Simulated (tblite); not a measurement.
## C12H11BSi: geometry relaxation

The run: geometry relaxation of C12H11BSi. Method and program: GFN2-xTB geometry optimisation, gas phase (tblite 0.8.0).

It belongs to a series of runs on one base structure; here: H replaced by SiH3.

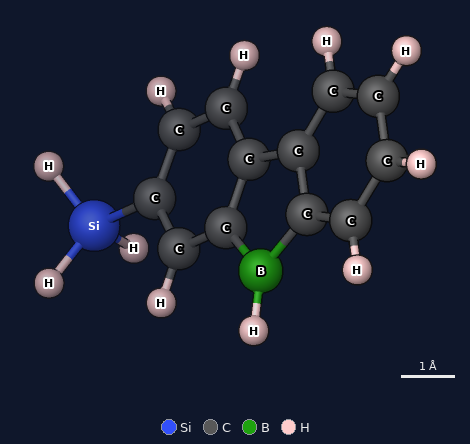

The input geometry (ball-and-stick view, seen at a tilt).

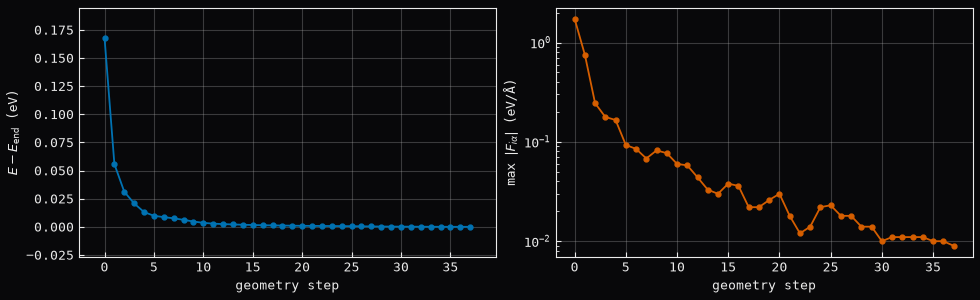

Progress of the relaxation, step by step (steps are counted from 0).

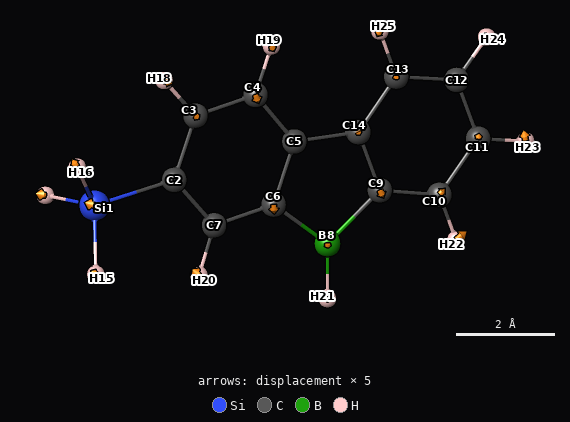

The starting structure with the displacements as orange arrows, magnified 5 times (ball-and-stick view, seen at a tilt). The two geometries are laid on each other by the best rigid fit. H22 moves most after the best rigid fit: 0.067 Å. By element the largest moves are H 0.067 Å, Si 0.055 Å, C 0.047 Å, B 0.026 Å. Among the contacts that change: Si1–C2 1.836 → 1.885 Å, C5–C6 1.379 → 1.416 Å, C9–C14 1.391 → 1.416 Å, C11–C12 1.406 → 1.383 Å. Among the angles that change: C7–C6–B8 129.9° → 133.1°, C5–C6–C7 121.5° → 118.6°, C2–C7–C6 118.6° → 121.4°. The energy falls by 0.168 eV in 37 geometry steps. The largest force component goes from 1.7 to 0.009 eV/Å. (Atoms are counted from 1 in the order of the input.)

These pictures come from the run below.

Input
```
{"job": {"kind": "relax", "xc": "GFN2-xTB", "basis": "xTB"}, "charge": 0, "multiplicity": 1}
Si    -4.547300    -0.452500     0.407400
C     -2.753300    -0.144900     0.170400
C     -2.288400     0.656100    -0.881400
C     -0.924900     0.879500    -1.094100
C     -0.021700     0.257300    -0.207900
C     -0.467900    -0.545400     0.821300
C     -1.821200    -0.764900     1.035700
B      0.777100    -1.083600     1.613000
C      1.957300    -0.446800     0.821400
C      3.322200    -0.549900     1.036900
C      4.188600     0.138800     0.165600
C      3.670600     0.914300    -0.886200
C      2.282200     1.013700    -1.077500
C      1.444800     0.319900    -0.220400
H     -4.844900    -0.675700     1.833600
H     -5.316100     0.724700    -0.040300
H     -4.953500    -1.625900    -0.370000
H     -3.009300     1.119700    -1.556600
H     -0.580500     1.498300    -1.894300
H     -2.144700    -1.402200     1.858900
H      0.798800    -1.795000     2.553800
H      3.718300    -1.144400     1.845900
H      5.268200     0.082000     0.324800
H      4.343300     1.437600    -1.549800
H      1.891200     1.613400    -1.894600
```

The first line tells a small driver script what to run in tblite; the rest is the geometry in Å.

Run as:
```bash
OMP_NUM_THREADS=1 python <driver script> task.json out
```

What the program printed
```
step      E/eV     max force
  0    -931.41389    2.156
  1    -931.52620    1.016
  2    -931.55074    0.325
  3    -931.56110    0.234
  4    -931.56879    0.218
  5    -931.57207    0.101
  6    -931.57331    0.090
  7    -931.57432    0.080
  8    -931.57571    0.123
  9    -931.57718    0.104
 10    -931.57836    0.062
 11    -931.57908    0.061
 12    -931.57949    0.048
 13    -931.57980    0.039
 14    -931.58006    0.039
 15    -931.58029    0.040
 16    -931.58048    0.040
 17    -931.58063    0.026
 18    -931.58077    0.022
 19    -931.58090    0.026
 20    -931.58101    0.030
 21    -931.58108    0.018
 22    -931.58114    0.018
 23    -931.58119    0.020
 24    -931.58126    0.025
 25    -931.58134    0.023
 26    -931.58144    0.021
 27    -931.58154    0.019
 28    -931.58163    0.018
 29    -931.58169    0.019
 30    -931.58174    0.017
 31    -931.58177    0.013
 32    -931.58181    0.013
 33    -931.58184    0.012
 34    -931.58187    0.011
 35    -931.58189    0.010
 36    -931.58190    0.010
 37    -931.58191    0.010
```

Trajectory as extended XYZ (Å, eV, eV/Å), 9 of the 38 frames kept, from step=0 to step=37
```
25
Properties=species:S:1:pos:R:3:forces:R:3 step=0 energy=-931.41389
Si   -4.5473   -0.4525    0.4074   -1.3070   0.0160   0.2460
C    -2.7533   -0.1449    0.1704    1.2660  -0.0610   0.0950
C    -2.2884    0.6561   -0.8814    0.3700  -0.0310   0.0880
C    -0.9249    0.8795   -1.0941    0.0270  -0.8360   1.1310
C    -0.0217    0.2573   -0.2079   -0.4240   1.2120  -1.7320
C    -0.4679   -0.5454    0.8213   -0.2210  -1.0500   1.4310
C    -1.8212   -0.7649    1.0357   -0.1730   0.5350  -0.6720
B     0.7771   -1.0836    1.6130   -0.2280  -0.1060   0.0390
C     1.9573   -0.4468    0.8214    0.3320  -0.7760   1.0740
C     3.3222   -0.5499    1.0369    0.4790   0.6590  -0.8940
C     4.1886    0.1388    0.1656   -0.3550   0.1620  -0.1150
C     3.6706    0.9143   -0.8862   -0.2650  -0.5460   0.7300
C     2.2822    1.0137   -1.0775    0.4770  -0.0950   0.0010
C     1.4448    0.3199   -0.2204   -0.0160   0.6280  -0.7010
H    -4.8449   -0.6757    1.8336    0.0620  -0.0090  -0.1480
H    -5.3161    0.7247   -0.0403    0.0760  -0.1360   0.0120
H    -4.9535   -1.6259   -0.3700   -0.0320  -0.0350  -0.0140
H    -3.0093    1.1197   -1.5566    0.1810  -0.1400   0.2410
H    -0.5805    1.4983   -1.8943    0.0820   0.1920  -0.2640
H    -2.1447   -1.4022    1.8589   -0.0030   0.2510  -0.3170
H     0.7988   -1.7950    2.5538    0.0160   0.2240  -0.2750
H     3.7183   -1.1444    1.8459   -0.0130   0.0230  -0.0190
H     5.2682    0.0820    0.3248   -0.3910   0.0330  -0.1430
H     4.3433    1.4376   -1.5498   -0.0130  -0.0110   0.0370
H     1.8912    1.6134   -1.8946    0.0740  -0.1040   0.1680
25
Properties=species:S:1:pos:R:3:forces:R:3 step=5 energy=-931.57207
Si   -4.5878   -0.4512    0.4133    0.0260  -0.0110  -0.0260
C    -2.7475   -0.1471    0.1681    0.0150   0.0110  -0.0130
C    -2.2780    0.6492   -0.8700    0.0200  -0.0140   0.0150
C    -0.9186    0.8671   -1.0770    0.0030  -0.0470   0.0540
C    -0.0180    0.2643   -0.2228    0.0430   0.0510  -0.0440
C    -0.4598   -0.5571    0.8408   -0.0540  -0.0090  -0.0020
C    -1.8140   -0.7486    1.0180   -0.0650   0.0110  -0.0210
B     0.7737   -1.0904    1.6149    0.0240   0.0080  -0.0060
C     1.9613   -0.4577    0.8389   -0.0010  -0.0200   0.0320
C     3.3290   -0.5361    1.0175    0.0170   0.0090   0.0160
C     4.1835    0.1484    0.1614   -0.0260   0.0000  -0.0060
C     3.6687    0.9061   -0.8736   -0.0200  -0.0030   0.0090
C     2.2942    1.0038   -1.0740   -0.0290   0.0100   0.0040
C     1.4494    0.3264   -0.2213   -0.0080  -0.0100  -0.0170
H    -4.8445   -0.6793    1.8343   -0.0250  -0.0230   0.0280
H    -5.3213    0.7264   -0.0450   -0.0670   0.0300  -0.0340
H    -4.9609   -1.6310   -0.3718   -0.0660  -0.0090   0.0050
H    -2.9939    1.1097   -1.5370    0.0120   0.0310  -0.0080
H    -0.5857    1.4956   -1.8924   -0.0140  -0.0250   0.0270
H    -2.1534   -1.3781    1.8288   -0.0680   0.0060   0.0090
H     0.7998   -1.7876    2.5454    0.0080  -0.0400   0.0500
H     3.7217   -1.1307    1.8284    0.0930  -0.0130   0.0170
H     5.2495    0.0863    0.3109    0.0910   0.0150  -0.0350
H     4.3375    1.4300   -1.5373    0.0680   0.0540  -0.0520
H     1.9041    1.6057   -1.8828    0.0220  -0.0110  -0.0040
25
Properties=species:S:1:pos:R:3:forces:R:3 step=9 energy=-931.57718
Si   -4.5933   -0.4502    0.4099   -0.0590   0.0220   0.0070
C    -2.7519   -0.1457    0.1651   -0.0370  -0.0110   0.0130
C    -2.2760    0.6483   -0.8686   -0.0290   0.0260  -0.0220
C    -0.9166    0.8620   -1.0714   -0.0030   0.0270  -0.0300
C    -0.0136    0.2637   -0.2205   -0.0380  -0.0770   0.0580
C    -0.4636   -0.5585    0.8414    0.0290  -0.0270   0.0460
C    -1.8203   -0.7469    1.0152    0.0210  -0.0240   0.0340
B     0.7733   -1.0930    1.6180   -0.0020  -0.0120   0.0250
C     1.9647   -0.4601    0.8442    0.0270   0.0120  -0.0130
C     3.3348   -0.5344    1.0202    0.0590  -0.0050  -0.0100
C     4.1868    0.1506    0.1593    0.0320   0.0180  -0.0230
C     3.6709    0.9093   -0.8758    0.0510   0.0010   0.0090
C     2.2951    1.0036   -1.0724    0.0370   0.0030  -0.0140
C     1.4527    0.3228   -0.2197    0.0290  -0.0100   0.0460
H    -4.8495   -0.6844    1.8361   -0.0040   0.0090  -0.0700
H    -5.3352    0.7287   -0.0520    0.0050  -0.0600   0.0110
H    -4.9777   -1.6329   -0.3703   -0.0330   0.0300   0.0210
H    -2.9870    1.1152   -1.5353   -0.0030   0.0350  -0.0350
H    -0.5893    1.4899   -1.8866    0.0340   0.0260  -0.0350
H    -2.1704   -1.3722    1.8252   -0.0110  -0.0060   0.0140
H     0.8017   -1.7925    2.5516   -0.0040   0.0170  -0.0280
H     3.7424   -1.1291    1.8268    0.0110   0.0250  -0.0210
H     5.2579    0.0907    0.2994   -0.0370   0.0020  -0.0110
H     4.3443    1.4357   -1.5403   -0.0500  -0.0190   0.0320
H     1.9090    1.6035   -1.8839   -0.0240  -0.0030  -0.0030
25
Properties=species:S:1:pos:R:3:forces:R:3 step=14 energy=-931.58006
Si   -4.6002   -0.4483    0.4064    0.0260   0.0030  -0.0120
C    -2.7557   -0.1455    0.1641    0.0260   0.0100  -0.0110
C    -2.2771    0.6509   -0.8693    0.0180   0.0010  -0.0010
C    -0.9149    0.8600   -1.0692    0.0020  -0.0010  -0.0030
C    -0.0139    0.2565   -0.2161   -0.0020   0.0100   0.0040
C    -0.4643   -0.5634    0.8479    0.0020   0.0070  -0.0150
C    -1.8242   -0.7482    1.0170    0.0130   0.0000   0.0020
B     0.7778   -1.0942    1.6217   -0.0180  -0.0010   0.0040
C     1.9719   -0.4608    0.8478   -0.0130  -0.0010   0.0040
C     3.3441   -0.5332    1.0182   -0.0050   0.0040   0.0010
C     4.1925    0.1532    0.1560    0.0030  -0.0020  -0.0040
C     3.6728    0.9114   -0.8761   -0.0090   0.0020  -0.0070
C     2.2967    1.0017   -1.0705   -0.0170  -0.0030   0.0080
C     1.4556    0.3205   -0.2146   -0.0150  -0.0080  -0.0110
H    -4.8551   -0.6858    1.8280   -0.0140   0.0070   0.0110
H    -5.3461    0.7229   -0.0559   -0.0160   0.0100  -0.0080
H    -4.9960   -1.6291   -0.3664   -0.0220  -0.0090  -0.0140
H    -2.9830    1.1244   -1.5396    0.0160  -0.0080   0.0180
H    -0.5840    1.4884   -1.8856    0.0160  -0.0200   0.0300
H    -2.1818   -1.3707    1.8269    0.0150   0.0010   0.0000
H     0.8027   -1.7945    2.5530    0.0130  -0.0030   0.0040
H     3.7581   -1.1242    1.8230    0.0040  -0.0050   0.0060
H     5.2627    0.0934    0.2915    0.0110   0.0010   0.0020
H     4.3427    1.4390   -1.5402   -0.0150   0.0110  -0.0110
H     1.9077    1.5994   -1.8826   -0.0210  -0.0070   0.0060
25
Properties=species:S:1:pos:R:3:forces:R:3 step=18 energy=-931.58077
Si   -4.5988   -0.4474    0.4027   -0.0210  -0.0020   0.0010
C    -2.7530   -0.1449    0.1633   -0.0180  -0.0100   0.0070
C    -2.2740    0.6519   -0.8693    0.0030  -0.0070   0.0050
C    -0.9124    0.8589   -1.0680    0.0120   0.0010   0.0080
C    -0.0136    0.2551   -0.2141    0.0150  -0.0060   0.0050
C    -0.4636   -0.5645    0.8490   -0.0020  -0.0040   0.0140
C    -1.8232   -0.7483    1.0177   -0.0050  -0.0010  -0.0030
B     0.7783   -1.0944    1.6234    0.0080  -0.0070   0.0060
C     1.9728   -0.4611    0.8495    0.0020  -0.0100   0.0040
C     3.3458   -0.5323    1.0171    0.0010   0.0000   0.0070
C     4.1941    0.1539    0.1538   -0.0190  -0.0010   0.0030
C     3.6708    0.9120   -0.8769    0.0010   0.0030  -0.0070
C     2.2941    1.0000   -1.0688    0.0000   0.0020  -0.0080
C     1.4545    0.3180   -0.2132    0.0220   0.0020   0.0040
H    -4.8596   -0.6836    1.8249    0.0030   0.0100  -0.0110
H    -5.3520    0.7214   -0.0585    0.0130  -0.0020  -0.0050
H    -5.0065   -1.6278   -0.3676    0.0080   0.0110  -0.0040
H    -2.9791    1.1266   -1.5383   -0.0010   0.0020  -0.0010
H    -0.5763    1.4857   -1.8814    0.0120   0.0120  -0.0140
H    -2.1810   -1.3702    1.8276    0.0060  -0.0020   0.0020
H     0.8056   -1.7955    2.5539    0.0050  -0.0060   0.0100
H     3.7624   -1.1223    1.8216   -0.0060  -0.0040   0.0040
H     5.2650    0.0946    0.2895   -0.0190   0.0060  -0.0080
H     4.3371    1.4423   -1.5423   -0.0080   0.0080  -0.0100
H     1.9019    1.5961   -1.8800   -0.0140   0.0050  -0.0070
25
Properties=species:S:1:pos:R:3:forces:R:3 step=23 energy=-931.58119
Si   -4.6004   -0.4469    0.4001    0.0100   0.0100  -0.0020
C    -2.7532   -0.1462    0.1631    0.0110  -0.0020   0.0000
C    -2.2712    0.6513   -0.8682   -0.0030   0.0010  -0.0010
C    -0.9089    0.8586   -1.0660   -0.0070  -0.0010  -0.0020
C    -0.0113    0.2534   -0.2119   -0.0140  -0.0060   0.0130
C    -0.4629   -0.5653    0.8515    0.0030  -0.0060   0.0030
C    -1.8232   -0.7491    1.0182    0.0080  -0.0060   0.0080
B     0.7798   -1.0963    1.6259   -0.0120  -0.0030   0.0040
C     1.9737   -0.4632    0.8511   -0.0020   0.0020  -0.0020
C     3.3465   -0.5324    1.0178    0.0020   0.0000  -0.0040
C     4.1913    0.1552    0.1522    0.0070   0.0040  -0.0040
C     3.6684    0.9131   -0.8792   -0.0010   0.0020   0.0000
C     2.2917    0.9994   -1.0697   -0.0030   0.0010   0.0020
C     1.4560    0.3163   -0.2114   -0.0100  -0.0050   0.0010
H    -4.8618   -0.6796    1.8220    0.0000   0.0040   0.0020
H    -5.3520    0.7218   -0.0620    0.0090   0.0100  -0.0090
H    -5.0101   -1.6253   -0.3705    0.0070  -0.0030  -0.0090
H    -2.9759    1.1273   -1.5369    0.0060  -0.0010  -0.0010
H    -0.5702    1.4854   -1.8798   -0.0100  -0.0050   0.0100
H    -2.1791   -1.3712    1.8288   -0.0070  -0.0010  -0.0020
H     0.8087   -1.7974    2.5569    0.0010   0.0020  -0.0020
H     3.7636   -1.1223    1.8222    0.0060   0.0030  -0.0030
H     5.2620    0.0967    0.2866    0.0020   0.0070  -0.0050
H     4.3323    1.4456   -1.5458   -0.0010  -0.0080   0.0060
H     1.8952    1.5950   -1.8795   -0.0030   0.0000  -0.0010
25
Properties=species:S:1:pos:R:3:forces:R:3 step=28 energy=-931.58163
Si   -4.5987   -0.4429    0.3956   -0.0070  -0.0050  -0.0020
C    -2.7503   -0.1492    0.1641   -0.0130   0.0070   0.0070
C    -2.2690    0.6499   -0.8661    0.0000  -0.0070   0.0040
C    -0.9073    0.8562   -1.0615    0.0020  -0.0020   0.0060
C    -0.0124    0.2496   -0.2060    0.0100   0.0050  -0.0120
C    -0.4623   -0.5697    0.8571   -0.0090   0.0000  -0.0070
C    -1.8227   -0.7530    1.0215   -0.0140   0.0010  -0.0060
B     0.7814   -1.0998    1.6299    0.0100   0.0050  -0.0050
C     1.9745   -0.4657    0.8528    0.0010   0.0000   0.0020
C     3.3480   -0.5321    1.0162   -0.0030   0.0070   0.0030
C     4.1888    0.1586    0.1490    0.0030  -0.0090   0.0020
C     3.6626    0.9149   -0.8817    0.0000  -0.0060   0.0040
C     2.2856    0.9985   -1.0694    0.0030  -0.0010   0.0040
C     1.4541    0.3134   -0.2084    0.0050   0.0030  -0.0010
H    -4.8639   -0.6718    1.8180   -0.0040   0.0020  -0.0100
H    -5.3443    0.7283   -0.0721    0.0140  -0.0010  -0.0020
H    -5.0081   -1.6208   -0.3779    0.0070   0.0100   0.0060
H    -2.9706    1.1277   -1.5368   -0.0130  -0.0090   0.0090
H    -0.5679    1.4839   -1.8736    0.0050   0.0010   0.0010
H    -2.1821   -1.3748    1.8306   -0.0050  -0.0050   0.0020
H     0.8127   -1.7997    2.5615    0.0000  -0.0010   0.0020
H     3.7684   -1.1202    1.8203    0.0060   0.0020  -0.0080
H     5.2598    0.1036    0.2798    0.0120   0.0010   0.0040
H     4.3268    1.4463   -1.5485   -0.0080   0.0060  -0.0080
H     1.8859    1.5930   -1.8787   -0.0020  -0.0050   0.0060
25
Properties=species:S:1:pos:R:3:forces:R:3 step=32 energy=-931.58181
Si   -4.5989   -0.4416    0.3939    0.0000   0.0050   0.0020
C    -2.7509   -0.1492    0.1657    0.0070  -0.0040   0.0010
C    -2.2687    0.6485   -0.8648   -0.0030   0.0050   0.0010
C    -0.9070    0.8553   -1.0597   -0.0030   0.0020  -0.0060
C    -0.0123    0.2483   -0.2047   -0.0070  -0.0050   0.0050
C    -0.4631   -0.5717    0.8579    0.0060  -0.0030   0.0010
C    -1.8239   -0.7545    1.0223    0.0090  -0.0010   0.0050
B     0.7822   -1.1005    1.6308   -0.0060  -0.0030   0.0000
C     1.9750   -0.4661    0.8536    0.0030   0.0020   0.0030
C     3.3487   -0.5309    1.0160    0.0080  -0.0040  -0.0010
C     4.1892    0.1589    0.1478    0.0030   0.0080  -0.0020
C     3.6613    0.9148   -0.8823    0.0040   0.0040  -0.0050
C     2.2842    0.9980   -1.0687    0.0020  -0.0030   0.0000
C     1.4538    0.3126   -0.2073   -0.0010  -0.0020   0.0050
H    -4.8659   -0.6687    1.8151   -0.0110  -0.0010   0.0060
H    -5.3387    0.7312   -0.0766    0.0000   0.0090  -0.0060
H    -5.0061   -1.6183   -0.3801   -0.0030  -0.0090  -0.0050
H    -2.9711    1.1258   -1.5349   -0.0080  -0.0030   0.0030
H    -0.5666    1.4834   -1.8710    0.0000   0.0020  -0.0030
H    -2.1843   -1.3767    1.8312    0.0020   0.0010  -0.0040
H     0.8143   -1.8003    2.5629   -0.0010   0.0040  -0.0040
H     3.7716   -1.1191    1.8184    0.0020  -0.0030   0.0060
H     5.2608    0.1061    0.2780   -0.0050  -0.0050   0.0030
H     4.3231    1.4473   -1.5506   -0.0010   0.0030  -0.0040
H     1.8823    1.5915   -1.8775    0.0040   0.0010   0.0010
25
Properties=species:S:1:pos:R:3:forces:R:3 step=37 energy=-931.58191
Si   -4.5993   -0.4403    0.3930    0.0000  -0.0010   0.0000
C    -2.7503   -0.1499    0.1669   -0.0020   0.0010  -0.0010
C    -2.2690    0.6484   -0.8637    0.0020  -0.0030   0.0010
C    -0.9072    0.8549   -1.0591   -0.0010   0.0000   0.0020
C    -0.0127    0.2472   -0.2039    0.0030   0.0030  -0.0040
C    -0.4626   -0.5734    0.8584   -0.0010   0.0040  -0.0030
C    -1.8234   -0.7556    1.0233   -0.0020  -0.0010  -0.0020
B     0.7827   -1.1013    1.6312    0.0050   0.0000   0.0000
C     1.9759   -0.4662    0.8548    0.0010   0.0000  -0.0040
C     3.3500   -0.5307    1.0157   -0.0010   0.0020   0.0000
C     4.1896    0.1601    0.1471   -0.0010  -0.0010   0.0000
C     3.6609    0.9154   -0.8833   -0.0010   0.0000   0.0020
C     2.2835    0.9972   -1.0682    0.0000   0.0020  -0.0010
C     1.4537    0.3120   -0.2061    0.0000   0.0020  -0.0030
H    -4.8701   -0.6669    1.8142   -0.0090   0.0010  -0.0030
H    -5.3350    0.7346   -0.0805    0.0030  -0.0020   0.0000
H    -5.0055   -1.6177   -0.3819   -0.0020   0.0040   0.0030
H    -2.9731    1.1242   -1.5332    0.0040   0.0000   0.0030
H    -0.5661    1.4834   -1.8701   -0.0050  -0.0030   0.0030
H    -2.1847   -1.3780    1.8312    0.0040  -0.0030   0.0040
H     0.8150   -1.8003    2.5633   -0.0010  -0.0040   0.0050
H     3.7737   -1.1188    1.8181    0.0000   0.0010   0.0000
H     5.2610    0.1067    0.2777    0.0000   0.0000  -0.0010
H     4.3210    1.4485   -1.5529    0.0020  -0.0020   0.0030
H     1.8809    1.5907   -1.8766    0.0020  -0.0010  -0.0010
```

Key numbers

- outcome: converged
- total energy: −931.5819 eV
- hardware: 1 CPU thread, shared host
- peak memory: 0.18 GiB

Time and hardware: the GFN2-xTB geometry optimisation behind this (25 atoms in its input) took 0.5 s of wall time on one thread of Arm Neoverse V1. The machine was shared with other jobs, which can slow a run.
